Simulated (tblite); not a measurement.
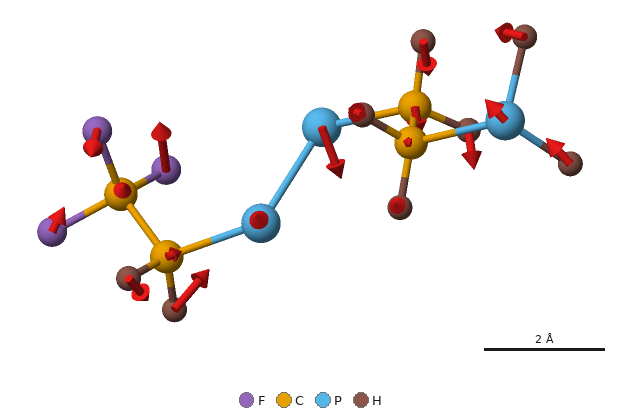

A relaxation of C₄H₈F₃P₃. The starting structure is drawn; red arrows show the displacements, at their true length. The two geometries are superimposed by the best rigid fit.

The picture is a ball-and-stick view, seen at a tilt.

Method: tblite 0.8.0, GFN2-xTB geometry optimisation, gas phase. 

Q: Describe the change and its energy.

A: After 168 geometry steps the energy has fallen by 180.5 kJ/mol. The largest move after the best rigid fit is that of an F atom, 1.16 Å. Largest moves by element: F 1.16 Å, P 0.99 Å, H 0.99 Å, C 0.54 Å. Some distances before and after: C–F 1.413 → 1.343 Å, H–P 1.464 → 1.397 Å, C–P 1.842 → 1.886 Å, C–F 1.382 → 1.342 Å. Among the angles between lasting bonds that change: C–P–P 124.7° → 97.1°, C–P–H 110.8° → 95.5°, H–P–H 106.3° → 91.8°. Among other motions, groups turn about C–P by about 75°, C–P by about 25°. Cost: 1.9 s on 1 thread of Arm Neoverse V1, with other jobs on the host.
